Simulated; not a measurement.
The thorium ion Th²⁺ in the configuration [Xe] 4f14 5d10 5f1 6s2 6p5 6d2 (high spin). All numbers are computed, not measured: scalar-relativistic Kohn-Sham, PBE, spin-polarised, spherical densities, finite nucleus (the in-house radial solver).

Wanted: the screened charge −r V(r) of the Kohn-Sham potential of spin up.

Close to the nucleus it reaches 89.7, near the nuclear charge 90; inside the finite nucleus, left of the plot, it would fall to zero. It falls through 46, midway between the nuclear and the ionic charge, at r = 0.14 bohr, and stands at 2.03 at the end of the plot (r = 11 bohr); the net charge is +2. The exact potential would level off one unit above the net charge.

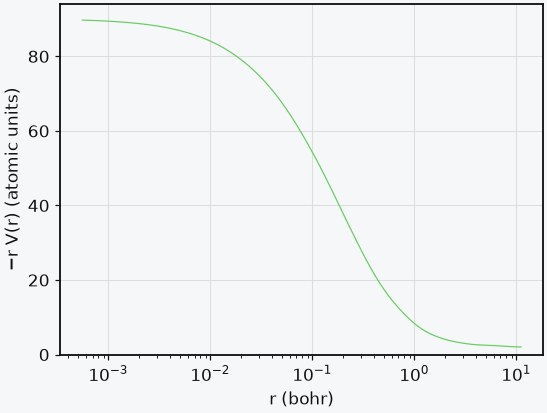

Timing: the run behind this took 0.4 s of wall time on one thread (processor not recorded).
